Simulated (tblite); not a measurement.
## C₃H₃GeOS (charge −1): geometry relaxation

System: C₃H₃GeOS, charge −1.
Method: GFN2-xTB geometry optimisation, gas phase (tblite 0.8.0).

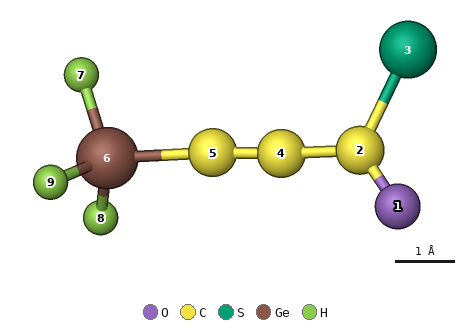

Figure 1. The structure as given in the input (ball-and-stick view, seen at a tilt; atoms are numbered from 1 in the order of the input). Sticks mark near contacts. Bond lengths as drawn: C–C 1.23 to 1.43 Å, C–Ge 1.90 Å, C–O 1.23 Å, C–S 1.90 Å and Ge–H 1.53 to 1.55 Å.

**Input file**
```
{"job": {"xc": "GFN2-xTB", "basis": "xTB", "kind": "relax"}, "charge": -1, "multiplicity": 1}
O      2.340800    -0.318800    -2.115300
C      2.129000    -0.431900    -0.910200
S      3.529500    -1.049300     0.208100
C      0.895200    -0.130800    -0.249900
C     -0.161300     0.058000     0.355500
Ge    -1.823700     0.415400     1.195200
H     -1.677400     0.134400     2.708000
H     -2.253800     1.876700     0.930200
H     -2.924000    -0.529700     0.696600
```

The first line tells a small driver script what to run in tblite; the rest is the geometry in Å.

Machine: 1 CPU thread, shared host.

Launch command:
```bash
OMP_NUM_THREADS=1 python <driver script> task.json out
```

**What the program printed**
```
step      E/eV     max force
  0    -471.68589    2.995
  1    -471.88977    2.438
  2    -471.45627    8.756
  3    -472.05743    1.377
  4    -472.10604    0.821
  5    -472.13443    0.860
  6    -472.14702    0.529
  7    -472.16263    0.287
  8    -472.16829    0.209
  9    -472.17006    0.117
 10    -472.17131    0.115
 11    -472.17262    0.131
 12    -472.17429    0.200
 13    -472.17620    0.201
 14    -472.17822    0.177
 15    -472.17993    0.130
 16    -472.18111    0.093
 17    -472.18189    0.082
 18    -472.18249    0.064
 19    -472.18304    0.077
 20    -472.18363    0.075
 21    -472.18435    0.093
 22    -472.18506    0.090
 23    -472.18552    0.048
 24    -472.18571    0.040
 25    -472.18582    0.038
 26    -472.18598    0.049
 27    -472.18626    0.062
 28    -472.18663    0.061
 29    -472.18698    0.048
 30    -472.18723    0.041
 31    -472.18747    0.054
 32    -472.18776    0.066
 33    -472.18812    0.059
 34    -472.18850    0.056
 35    -472.18883    0.052
 36    -472.18911    0.047
 37    -472.18939    0.056
 38    -472.18966    0.048
 39    -472.18983    0.028
 40    -472.18991    0.022
 41    -472.18994    0.021
 42    -472.18999    0.025
 43    -472.19007    0.026
 44    -472.19015    0.022
 45    -472.19018    0.014
 46    -472.19019    0.007
 47    -472.19020    0.006
 48    -472.19020    0.005
 49    -472.19021    0.007
 50    -472.19021    0.008
 51    -472.19021    0.008
 52    -472.19021    0.005
 53    -472.19022    0.002
```

**Trajectory as extended XYZ (Å, eV, eV/Å), 12 frames, from step=0 to step=53**
```
9
Properties=species:S:1:pos:R:3:forces:R:3 step=0 energy=-471.68589
O     2.3408   -0.3188   -2.1153   -0.4900   0.0560   0.6220
C     2.1290   -0.4319   -0.9102    2.2060  -0.7610   0.7500
S     3.5295   -1.0493    0.2081   -2.5090   0.9940  -1.2990
C     0.8952   -0.1308   -0.2499   -0.5850  -0.0690   0.6820
C    -0.1613    0.0580    0.3555    0.8190  -0.1040  -0.6050
Ge   -1.8237    0.4154    1.1952    0.4780  -0.1470   0.0400
H    -1.6774    0.1344    2.7080   -0.1830   0.2530  -0.4580
H    -2.2538    1.8767    0.9302    0.0540  -0.5200   0.1930
H    -2.9240   -0.5297    0.6966    0.2110   0.2970   0.0750
9
Properties=species:S:1:pos:R:3:forces:R:3 step=4 energy=-472.10604
O     2.3189   -0.3143   -2.0994   -0.2110   0.0300   0.3090
C     2.1900   -0.4532   -0.8810    0.1470  -0.0330  -0.0820
S     3.4293   -1.0118    0.1713   -0.7670   0.2690  -0.1190
C     0.9080   -0.1442   -0.2321    0.5500  -0.2320   0.0320
C    -0.1461    0.0575    0.3390   -0.1420   0.0450  -0.0030
Ge   -1.7977    0.4070    1.1923    0.2760  -0.1000  -0.1360
H    -1.6872    0.1489    2.6850   -0.0820   0.1590  -0.1730
H    -2.2502    1.8463    0.9420    0.0560  -0.3260   0.1380
H    -2.9106   -0.5121    0.7010    0.1730   0.1880   0.0330
9
Properties=species:S:1:pos:R:3:forces:R:3 step=9 energy=-472.17006
O     2.2908   -0.3020   -2.1060   -0.0130   0.0210  -0.0190
C     2.1783   -0.4486   -0.8917    0.0990  -0.0430   0.0010
S     3.3616   -0.9935    0.2012   -0.0890   0.0280   0.0470
C     0.9368   -0.1665   -0.2103   -0.0650   0.0140  -0.0960
C    -0.1325    0.0561    0.3212   -0.0050  -0.0180   0.0170
Ge   -1.7593    0.3912    1.1778   -0.0260  -0.0110   0.0710
H    -1.6980    0.1743    2.6625    0.0210   0.0340   0.0470
H    -2.2400    1.8004    0.9622    0.0390   0.0160   0.0050
H    -2.8833   -0.4873    0.7011    0.0390  -0.0400  -0.0740
9
Properties=species:S:1:pos:R:3:forces:R:3 step=14 energy=-472.17822
O     2.2979   -0.2966   -2.1146    0.1590  -0.0580   0.0520
C     2.1749   -0.4502   -0.9017   -0.1110   0.0570  -0.0480
S     3.3230   -0.9833    0.2337   -0.0710   0.0310  -0.0690
C     0.9182   -0.1681   -0.2444   -0.0220  -0.0200   0.0470
C    -0.1322    0.0477    0.3264   -0.0270   0.0030   0.0260
Ge   -1.7553    0.3838    1.1936    0.0460   0.0090  -0.0380
H    -1.6919    0.1920    2.6845   -0.0180  -0.0220  -0.0180
H    -2.2209    1.7987    0.9692    0.0080  -0.0090   0.0050
H    -2.8594   -0.5001    0.6713    0.0350   0.0090   0.0450
9
Properties=species:S:1:pos:R:3:forces:R:3 step=19 energy=-472.18304
O     2.3309   -0.3018   -2.1197   -0.0080   0.0130  -0.0370
C     2.1607   -0.4446   -0.9134    0.0040  -0.0150   0.0200
S     3.2842   -0.9715    0.2476    0.0110  -0.0110   0.0630
C     0.9008   -0.1712   -0.2639    0.0010   0.0160  -0.0750
C    -0.1347    0.0431    0.3344    0.0520   0.0000  -0.0210
Ge   -1.7491    0.3830    1.2018    0.0040   0.0140  -0.0100
H    -1.6933    0.1963    2.6909   -0.0190  -0.0370   0.0150
H    -2.2077    1.7964    0.9740   -0.0170   0.0230  -0.0050
H    -2.8375   -0.5056    0.6663   -0.0290  -0.0040   0.0520
9
Properties=species:S:1:pos:R:3:forces:R:3 step=24 energy=-472.18571
O     2.3542   -0.3049   -2.1260    0.0190  -0.0130   0.0130
C     2.1610   -0.4454   -0.9228    0.0120   0.0050  -0.0110
S     3.2589   -0.9656    0.2687   -0.0180   0.0030  -0.0020
C     0.8917   -0.1684   -0.2944    0.0080   0.0030   0.0120
C    -0.1266    0.0435    0.3341   -0.0230   0.0180  -0.0280
Ge   -1.7417    0.3875    1.2034    0.0010  -0.0180   0.0070
H    -1.7016    0.1837    2.6927    0.0230   0.0070   0.0040
H    -2.2066    1.8010    0.9751    0.0010  -0.0100   0.0080
H    -2.8351   -0.5074    0.6874   -0.0250   0.0030  -0.0020
9
Properties=species:S:1:pos:R:3:forces:R:3 step=28 energy=-472.18663
O     2.3706   -0.3105   -2.1270   -0.0010   0.0080  -0.0410
C     2.1621   -0.4434   -0.9268   -0.0030  -0.0110   0.0340
S     3.2414   -0.9624    0.2800    0.0410  -0.0180   0.0420
C     0.8910   -0.1653   -0.3037   -0.0220   0.0260  -0.0270
C    -0.1301    0.0504    0.3192   -0.0140  -0.0110  -0.0170
Ge   -1.7383    0.3815    1.2054   -0.0550   0.0190   0.0050
H    -1.6938    0.1828    2.6972    0.0300  -0.0040  -0.0240
H    -2.2049    1.7973    0.9801    0.0040  -0.0240   0.0140
H    -2.8437   -0.5066    0.6936    0.0200   0.0140   0.0140
9
Properties=species:S:1:pos:R:3:forces:R:3 step=33 energy=-472.18812
O     2.3887   -0.3188   -2.1235   -0.0080  -0.0080   0.0550
C     2.1665   -0.4434   -0.9235    0.0100   0.0120  -0.0190
S     3.2343   -0.9638    0.2967   -0.0510   0.0180  -0.0230
C     0.8868   -0.1512   -0.3198    0.0110  -0.0180   0.0240
C    -0.1436    0.0571    0.2910   -0.0110  -0.0190  -0.0050
Ge   -1.7425    0.3785    1.2033    0.0450  -0.0020  -0.0070
H    -1.6699    0.1762    2.6926    0.0290  -0.0070  -0.0220
H    -2.2080    1.7913    0.9906   -0.0220   0.0440   0.0070
H    -2.8579   -0.5019    0.7106   -0.0010  -0.0210  -0.0090
9
Properties=species:S:1:pos:R:3:forces:R:3 step=38 energy=-472.18966
O     2.4212   -0.3302   -2.1164    0.0030   0.0180  -0.0440
C     2.1657   -0.4392   -0.9234   -0.0160  -0.0140   0.0130
S     3.1911   -0.9561    0.3316    0.0240  -0.0050   0.0310
C     0.8775   -0.1401   -0.3463   -0.0070  -0.0180   0.0020
C    -0.1634    0.0560    0.2502    0.0070   0.0130   0.0030
Ge   -1.7373    0.3772    1.1995   -0.0350   0.0220  -0.0140
H    -1.6236    0.1668    2.6828    0.0190  -0.0140   0.0090
H    -2.2132    1.7937    1.0120   -0.0030   0.0000  -0.0020
H    -2.8637   -0.5042    0.7280    0.0080  -0.0010   0.0020
9
Properties=species:S:1:pos:R:3:forces:R:3 step=43 energy=-472.19007
O     2.4162   -0.3266   -2.1151   -0.0020  -0.0040   0.0260
C     2.1655   -0.4426   -0.9205    0.0150   0.0040  -0.0080
S     3.1996   -0.9573    0.3306   -0.0170   0.0070  -0.0170
C     0.8775   -0.1459   -0.3411    0.0000  -0.0180  -0.0020
C    -0.1648    0.0594    0.2499    0.0000   0.0100  -0.0020
Ge   -1.7412    0.3814    1.1960    0.0090  -0.0060   0.0110
H    -1.6153    0.1628    2.6785    0.0000   0.0020  -0.0070
H    -2.2185    1.7972    1.0117   -0.0060   0.0020   0.0010
H    -2.8647   -0.5045    0.7281    0.0000   0.0020  -0.0030
9
Properties=species:S:1:pos:R:3:forces:R:3 step=48 energy=-472.19020
O     2.4239   -0.3273   -2.1132    0.0020   0.0010  -0.0030
C     2.1650   -0.4431   -0.9209   -0.0030  -0.0020   0.0010
S     3.1899   -0.9544    0.3381    0.0050  -0.0010   0.0020
C     0.8734   -0.1499   -0.3482   -0.0010  -0.0010   0.0000
C    -0.1674    0.0641    0.2424   -0.0010  -0.0010  -0.0030
Ge   -1.7397    0.3815    1.1962    0.0010   0.0020   0.0000
H    -1.6057    0.1604    2.6768   -0.0020   0.0010   0.0020
H    -2.2205    1.7969    1.0159   -0.0040   0.0000   0.0030
H    -2.8647   -0.5043    0.7310    0.0020   0.0010  -0.0010
9
Properties=species:S:1:pos:R:3:forces:R:3 step=53 energy=-472.19022
O     2.4235   -0.3268   -2.1131    0.0000  -0.0010   0.0010
C     2.1652   -0.4438   -0.9207    0.0010  -0.0010  -0.0010
S     3.1921   -0.9546    0.3371   -0.0020   0.0010  -0.0010
C     0.8735   -0.1516   -0.3476    0.0020   0.0000   0.0000
C    -0.1675    0.0643    0.2419    0.0000   0.0000   0.0010
Ge   -1.7395    0.3823    1.1964   -0.0010   0.0000  -0.0010
H    -1.6068    0.1609    2.6772    0.0000   0.0010   0.0000
H    -2.2225    1.7971    1.0168    0.0000   0.0000   0.0010
H    -2.8638   -0.5038    0.7302    0.0000  -0.0010   0.0000
```

**Key numbers**

```csv
quantity,value
outcome,converged
total energy,−472.1902 eV
peak memory,0.18 GiB
```

The GFN2-xTB geometry optimisation behind this (9 atoms in its input) took 0.45 s on one thread of Arm Neoverse N1. The machine was shared, so the time is rough.
